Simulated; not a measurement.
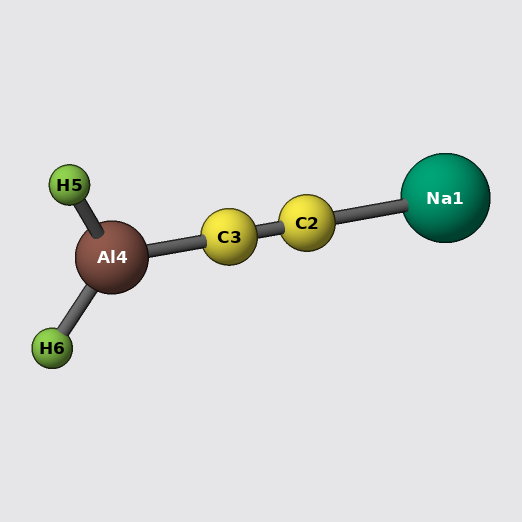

The questions are on Mulliken charges. The geometry was computed by an optimisation with PBE-D4/def2-SVP. No frequency run is at hand to confirm it as a minimum. Method: RKS PBE-D4/def2-SVP.

List the Mulliken charges.

```csv
atom,value (e)
Na1,0.62
C2,−0.36
C3,−0.31
Al4,0.38
H5,−0.17
H6,−0.17
```

Mulliken values depend strongly on the basis set and can even reverse the polarity of a bond.

Cost: the run behind this (6 atoms in its input) took 37 s (wall time) on 2 threads of Arm Neoverse V1. The host was shared, and the program was a development build.
